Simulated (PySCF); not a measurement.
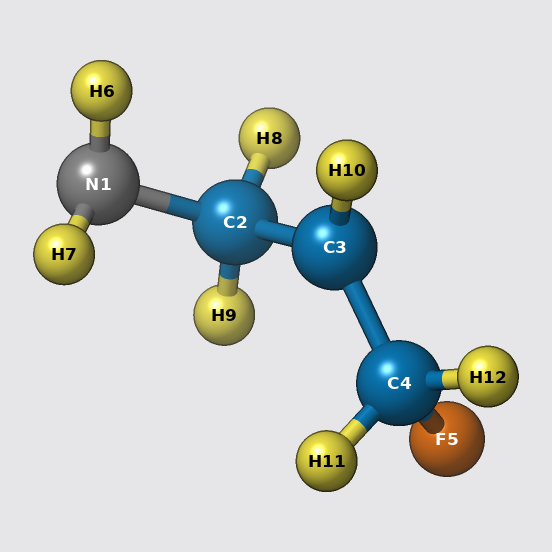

The species is neutral and a spin doublet. Computed geometry: GFN2-xTB optimisation. No frequency run is at hand to confirm it as a minimum. Method: UKS B3LYP, pcH-1 on C F H N, non-relativistic (PySCF 2.14.0). Fermi-contact and spin-dipolar terms alone, no spin-orbit part.

Question. Which nucleus has the largest dipolar (anisotropic) hyperfine coupling?

Answer. 13C at C3: principal values −78.3, −77.6, 155.9 MHz.

List the isotropic and dipolar parts for the nuclei with the largest dipolar parts, one of each equivalent set.

| atom | isotope | a_iso (MHz) | dipolar part (MHz) |
| --- | --- | --- | --- |
| C3 | 13C | 86.2 | −78.3, −77.6, 155.9 |
| F5 | 19F | 155.0 | −50.0, −44.5, 94.5 |
| H10 | 1H | −60.0 | −36.9, −1.0, 37.9 |
| N1 | 14N | 2.5 | −5.1, −4.9, 10.1 |
| H12 | 1H | 34.7 | −6.1, −4.0, 10.0 |
| H7 | 1H | −6.8 | −9.0, −0.8, 9.8 |
| H6 | 1H | −5.9 | −7.7, −2.0, 9.7 |
| H8 | 1H | 72.6 | −6.0, −3.1, 9.1 |

The PySCF run behind this (12 atoms in its input) took 32 s of wall time on one thread (processor not recorded).
